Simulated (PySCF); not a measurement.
**Atomic calculation, with input and output: V**

System: V, configuration 1s2 2s2 2p6 3s2 3p6 3d2 4s2 4p1, multiplicity 4.
Method: unrestricted r2SCAN, aug-cc-pVDZ-DK, spin-free X2C-1e, Gaussian nucleus (PySCF).

## Log (extracts)
```
damping factor = 0
level_shift factor = 0
DIIS = <class 'pyscf.scf.diis.CDIIS'>
diis_start_cycle = 1
diis_space = 10
diis_damp = 0
SCF conv_tol = 1e-09
SCF conv_tol_grad = None
number electrons alpha = 13  beta = 10
XC functionals = R2SCAN
    J. W. Furness, A. D. Kaplan, J. Ning, J. P. Perdew, and J. Sun.,  J. Phys. Chem. Lett. 11, 8208-8215 (2020)
    J. W. Furness, A. D. Kaplan, J. Ning, J. P. Perdew, and J. Sun.,  J. Phys. Chem. Lett. 11, 9248-9248 (2020)
    J. W. Furness, A. D. Kaplan, J. Ning, J. P. Perdew, and J. Sun.,  J. Phys. Chem. Lett. 11, 8208-8215 (2020)
    J. W. Furness, A. D. Kaplan, J. Ning, J. P. Perdew, and J. Sun.,  J. Phys. Chem. Lett. 11, 9248-9248 (2020)
cycle= 1 E= -948.891642060492  delta_E= -0.00523  |g|= 0.0111  |ddm|= 1.44
cycle= 2 E= -948.891724429602  delta_E= -8.24e-05  |g|= 0.00248  |ddm|= 0.386
cycle= 3 E= -948.891734947386  delta_E= -1.05e-05  |g|= 0.00158  |ddm|= 0.0294
cycle= 4 E= -948.891737667139  delta_E= -2.72e-06  |g|= 0.000664  |ddm|= 0.00926
cycle= 5 E= -948.891738484776  delta_E= -8.18e-07  |g|= 0.000222  |ddm|= 0.00491
cycle= 6 E= -948.891738593835  delta_E= -1.09e-07  |g|= 3.28e-05  |ddm|= 0.00391
cycle= 7 E= -948.891738595213  delta_E= -1.38e-09  |g|= 1.34e-05  |ddm|= 0.000419
cycle= 8 E= -948.891738595452  delta_E= -2.39e-10  |g|= 1.08e-06  |ddm|= 0.000125
converged SCF energy = -948.891738595452  <S^2> = 3.7642697  2S+1 = 4.0071285
```

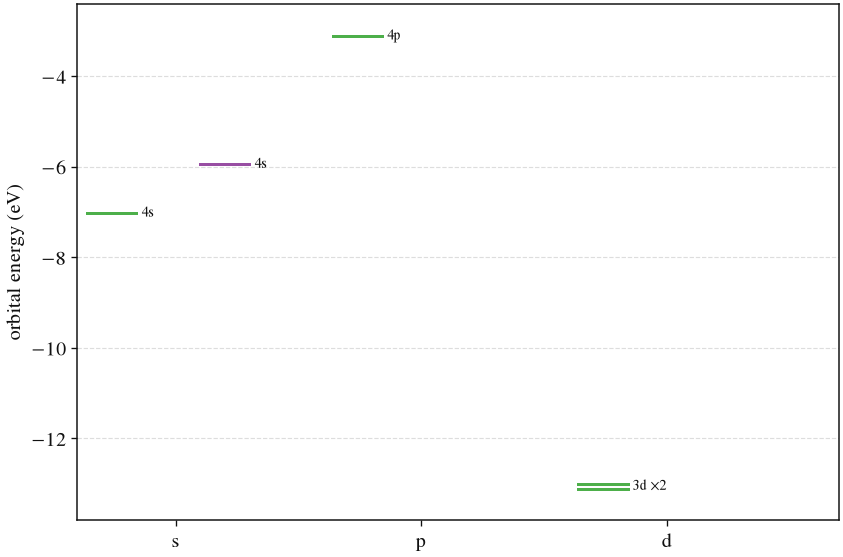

Orbital energies of the mean field, from the top down to −13.1 eV, by angular momentum, α spin at the left of each column and β at the right; ×n counts the orbitals under one label. Empty levels that the record names by l alone aren't drawn. The highest filled orbital is 4p α at −3.11 eV, the lowest empty one d α at −10.9 eV.

## Input
```python
from pyscf import gto, scf, dft, mp, cc
import basis_set_exchange as bse
mol = gto.M(atom="V 0 0 0", charge=0, spin=3, symmetry="D2h",
            basis=gto.basis.parse(bse.get_basis("aug-cc-pVDZ-DK", elements=["V"], fmt="nwchem")),
            nucmod="G")
mf = dft.UKS(mol, xc="R2SCAN").sfx2c1e()
mf.irrep_nelec = {'Ag': (5, 4), 'B1g': (1, 0), 'B1u': (2, 2), 'B2u': (3, 2), 'B3u': (2, 2)}
mf.kernel()
```

The script is an equivalent of what the driver set up; the driver started from orbitals of its own, so the log can be shorter than this script's would be, and it computed the properties (radii, ⟨L²⟩, response) afterwards. It held the occupations shell by shell, which the script's counts by irreducible representation don't always enforce.

## Summary

| quantity | value |
| --- | --- |
| outcome | converged |
| total energy | −948.891739 hartree |
| ⟨S²⟩ | 3.764 |
| ⟨L²⟩ | 14.02 |
| SCF iterations | 8 |
| hardware | 1 CPU thread, shared host |
| CPU time | 3 s (integrals apart) |

## Remarks

The driver held the occupations shell by shell, and empty d levels lie below the filled 4p. The script shown fixes the counts by irreducible representation only, so by itself it can fall to another configuration. This is not the ground configuration of the species. ⟨L²⟩ departs from that of the intended term, so the determinant mixes terms.
